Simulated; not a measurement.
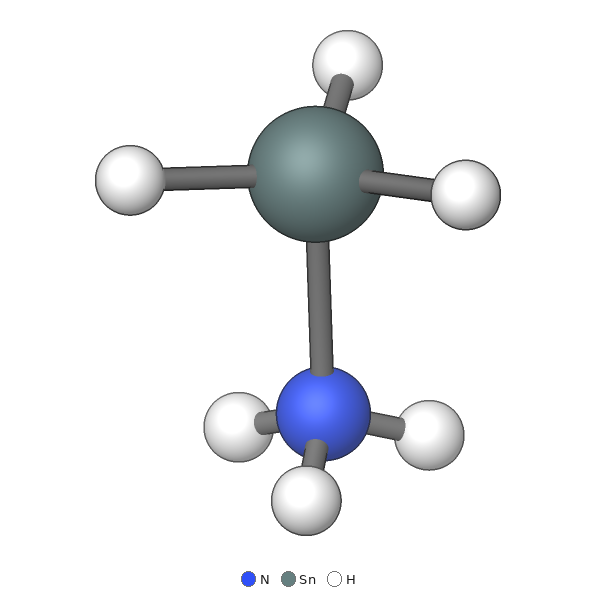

State: charge +1, singlet. Computed geometry: PBE0-D4/def2-TZVP optimisation. No frequency run is at hand to confirm it as a minimum. Level of theory: RKS PBE0-D4/def2-TZVPP, core potentials on Sn.

Predict the main results.

The species is H6NSn(+) (`[NH3+][SnH3]`).
- HOMO energy (Kohn–Sham orbital): −14.56 eV
- LUMO energy (Kohn–Sham orbital): −6.02 eV
- HOMO–LUMO gap: 8.55 eV
- dispersion correction: −7.1 kJ/mol

The PBE0-D4/def2-TZVPP run behind this (8 atoms in its input) took 12 s of wall time on 2 threads of Intel Xeon at 2.5 GHz. The host was shared, so the time is rough. The program was a development build.
